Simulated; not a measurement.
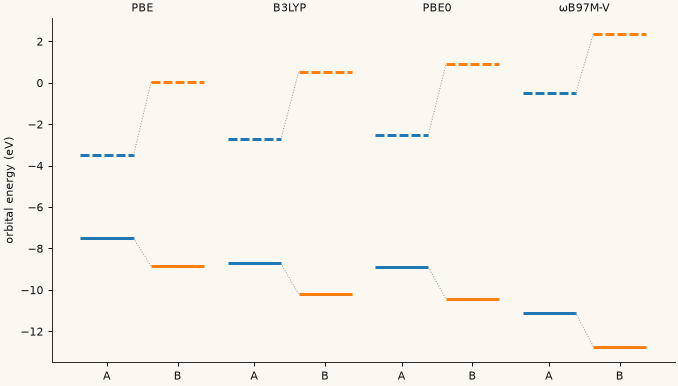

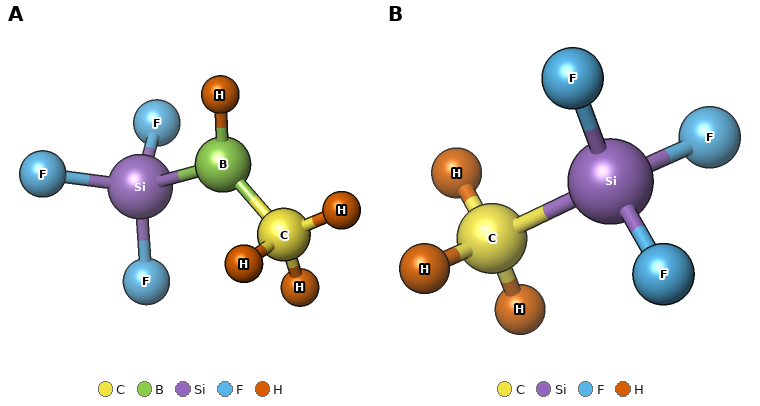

One change: A, CH₄BF₃Si (SMILES CB[Si](F)(F)F), becomes B, CH₃F₃Si (SMILES C[Si](F)(F)F). CH₄B (bound through B) on Si is replaced by CH₃. HOMO (solid) and LUMO (dashed) computed in def2-TZVPP at PBE0-D4/def2-TZVP geometries, both minima by their frequencies, gas phase. Empty levels above zero depend strongly on the basis.

> What does the change do to HOMO and LUMO?

PBE: the HOMO falls by 1.36 eV, the LUMO rises by 3.55 eV, and the separation goes from 4.01 to 8.92 eV. B3LYP: the HOMO falls by 1.48 eV, the LUMO rises by 3.24 eV, and the separation goes from 5.99 to 10.71 eV. PBE0: the HOMO falls by 1.53 eV, the LUMO rises by 3.42 eV, and the separation goes from 6.37 to 11.32 eV. ωB97M-V: the HOMO falls by 1.63 eV, the LUMO rises by 2.87 eV, and the separation goes from 10.59 to 15.09 eV.

> Do the functionals agree on the effect?

They agree on the direction for both levels; the HOMO shift lies between −1.63 and −1.36 eV and the LUMO shift between 2.87 and 3.55 eV, while the separations themselves differ by up to 6.6 eV between functionals.
